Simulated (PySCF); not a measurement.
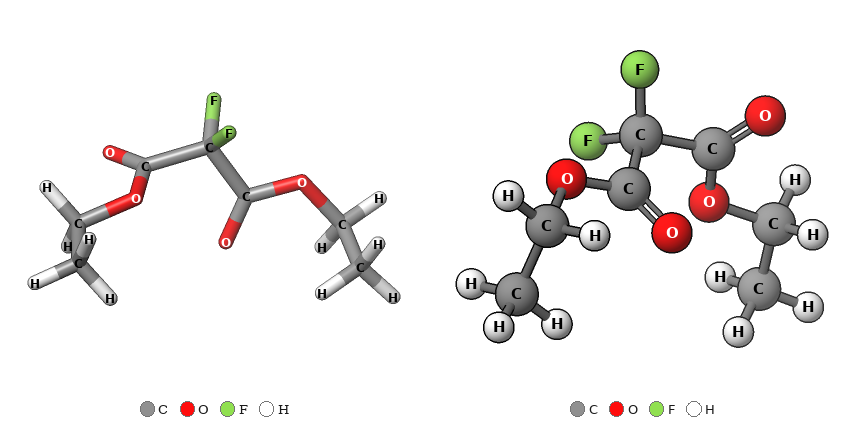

Two views of one molecule.

The computed structure is the end point of a PBE0-D3(BJ)/def2-SVP optimisation. No frequency run is at hand to confirm it as a minimum.

Count the atoms of each element.

Answer. C₇H₁₀F₂O₄, 23 atoms: 7 carbon, 10 hydrogen, 2 fluorine and 4 oxygen.

Name functional groups in it.

Answer. Among them: ester, C–F bond.

Give the symmetry (Schoenflies symbol).

Answer. C1.

Describe its rings.

Answer. It has no ring.

Count the bonded pairs by element.

Answer. 10 C–H, 6 C–O, 4 C–C, 2 C–F.

The parts below concern this one geometry. Atoms keep their numbers from picture to picture.

### Shape

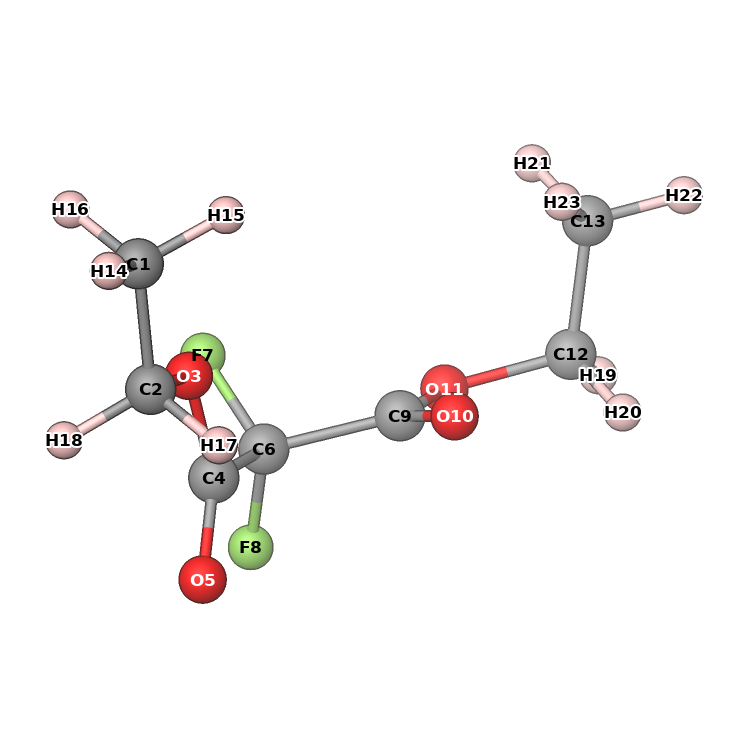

O3 lies behind C2. The molecule seen a little off the C2–O3 bond, C2 in front. Atoms fade into the background with distance from the viewer. No frequency run is at hand to confirm it as a minimum.

What is the torsion angle C1–C2–O3–C4? The sign is positive where the front bond must turn clockwise to cover the back bond.

Answer. 175°, antiperiplanar (anti).

### Quadrupole coupling

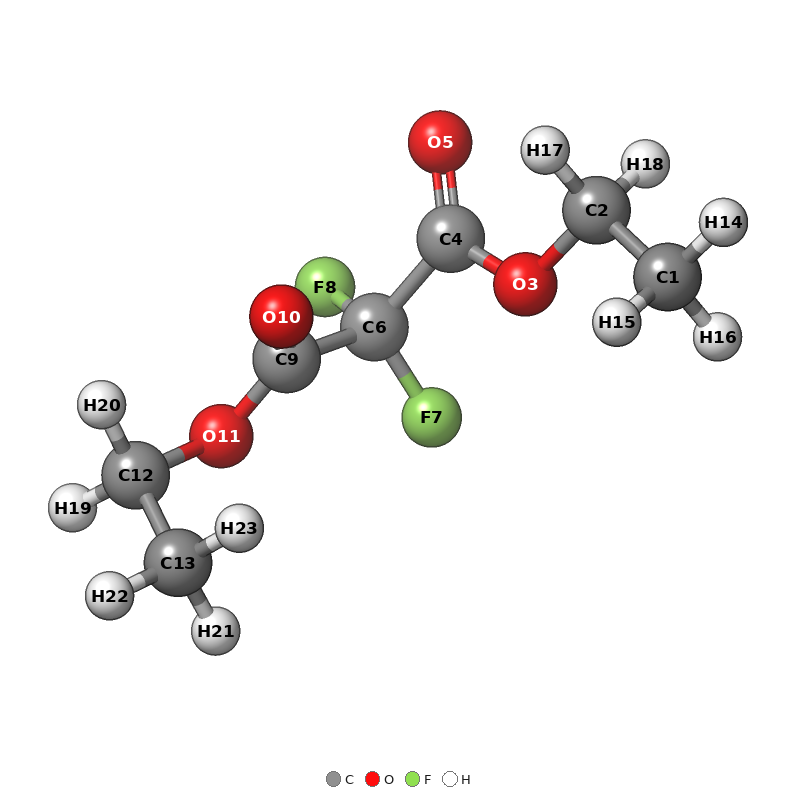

No frequency run is at hand to confirm it as a minimum. Electric field gradients from the ground-state density, PBE0/pcSseg-1 (PySCF 2.14.0), non-relativistic apart from any core potentials.

Give the largest field-gradient component, the quadrupole coupling constant and the asymmetry for 17O at O3 (Q = −25.6 mb), 17O at O5 (Q = −25.6 mb), 17O at O10 (Q = −25.6 mb), 17O at O11 (Q = −25.6 mb), 2H at H14 (Q = 2.86 mb), 2H at H15 (Q = 2.86 mb).

```
atom  V_zz (a.u.)  e²qQ/h (MHz)     η
  O3        1.648         −9.91  0.35
  O5       −1.639          9.86  0.26
 O10       −1.633          9.82  0.23
 O11        1.669        −10.04  0.29
 H14        0.292         0.196  0.03
 H15        0.291         0.195  0.03
```

### NMR shielding

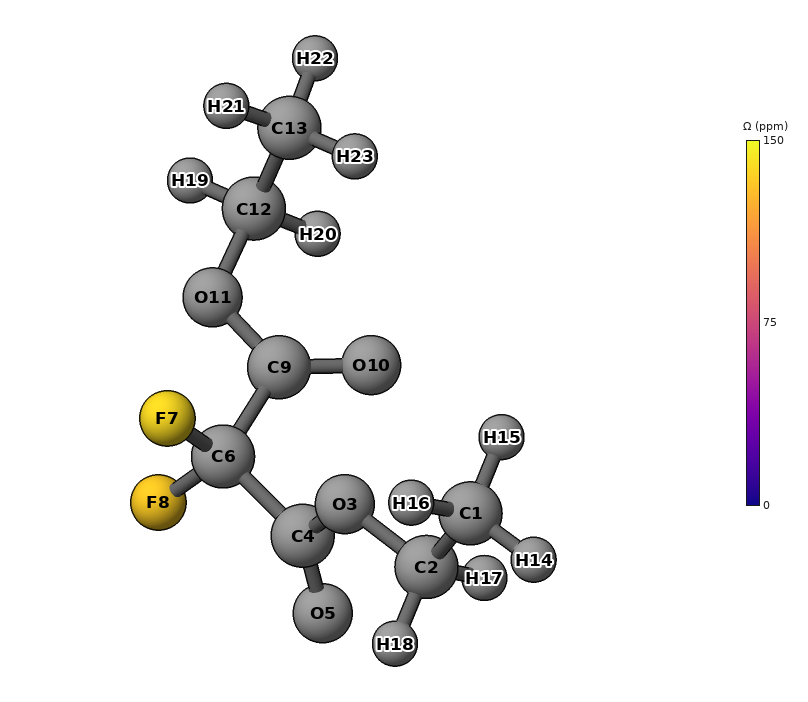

The F atoms are coloured by the span of their shielding tensor. No frequency run is at hand to confirm it as a minimum. Properties computed with GIAO HF/pcSseg-1 NMR shielding, non-relativistic, gas phase (PySCF 2.14.0). Principal shieldings σ11 ≤ σ22 ≤ σ33, span Ω = σ33 − σ11, skew κ = 3(σiso − σ22)/Ω.

Give the shielding tensors of the F atoms.

| atom | σ11 | σ22 | σ33 | σiso | Ω | κ |
| --- | --- | --- | --- | --- | --- | --- |
| F7 | 257.9 | 391.7 | 396.9 | 348.8 | 139.0 | −0.92 |
| F8 | 264.4 | 386.1 | 398.2 | 349.5 | 133.8 | −0.82 |

Shieldings and span in ppm.

### Excitation

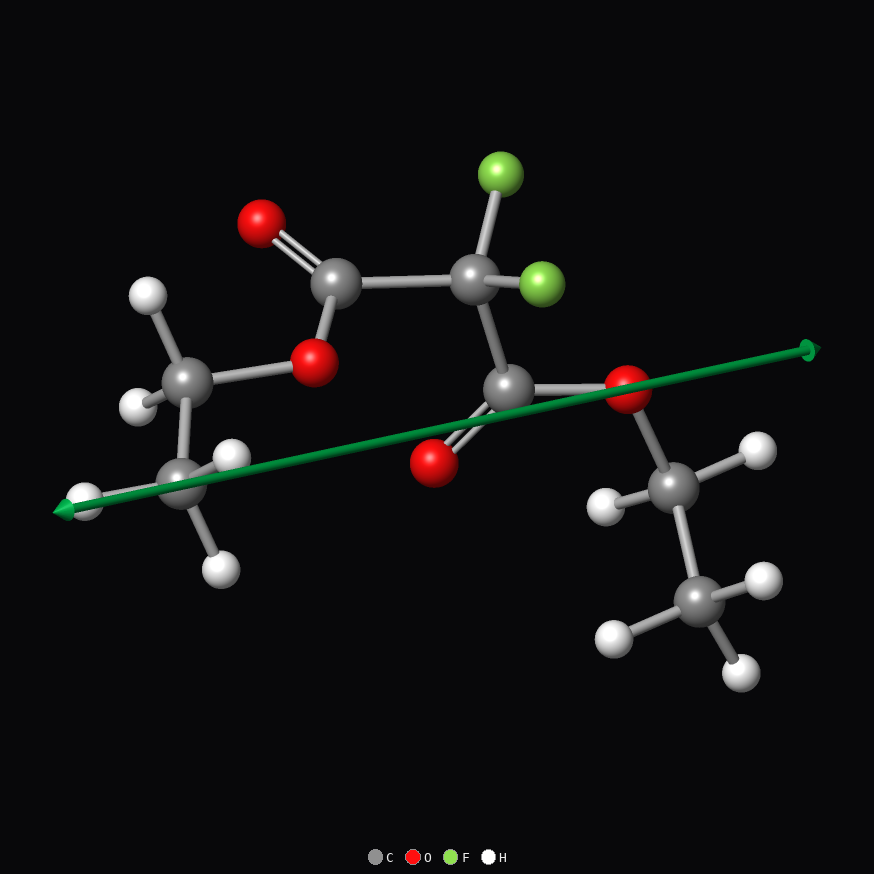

The double arrow shows the direction of the transition dipole to excited singlet state 8 (its length means nothing). No frequency run is at hand to confirm it as a minimum. Level of theory: TDDFT ωB97X-D/def2-SVPD, vertical, gas phase, core orbitals frozen in the response (PySCF 2.14.0).

Where does the transition lie, and how strong is it?

Answer. 8.24 eV (150 nm), oscillator strength 0.032, of mixed character, with the largest part HOMO−2 → LUMO (weight 0.47); transition dipole 1.00 D.

### Charges

The questions are on Hirshfeld charges. No frequency run is at hand to confirm it as a minimum. Level of theory: PBE0/pcSseg-1, gas phase (PySCF 2.14.0).

Which atom carries the highest charge (most positive or least negative)?

Answer. C4, C9 (0.19 e).

And the lowest?

Answer. O5, O10 (−0.24 e).

Give the Hirshfeld charges atom by atom.

```tsv
atom	value (e)
C1	−0.12
C2	0.02
O3	−0.09
C4	0.19
O5	−0.24
C6	0.17
F7	−0.09
F8	−0.08
C9	0.19
O10	−0.24
O11	−0.09
C12	0.02
C13	−0.12
H14	0.05
H15	0.05
H16	0.05
H17	0.05
H18	0.05
H19	0.06
H20	0.05
H21	0.05
H22	0.05
H23	0.04
```

Wall time of the runs with 23 atoms in the input: HF/pcSseg-1 NMR shielding, 26 s; PBE0/pcSseg-1 NMR shielding, 45 s; TDDFT wB97X-D/def2-SVPD, 2 min; PBE0-D3(BJ)/def2-SVP geometry optimisation, 3.1 min. They ran on 2 threads of Intel Xeon Platinum 8488C. The times give a sense of scale, and aren't a controlled comparison. The hosts were shared with other jobs, which can slow a run.
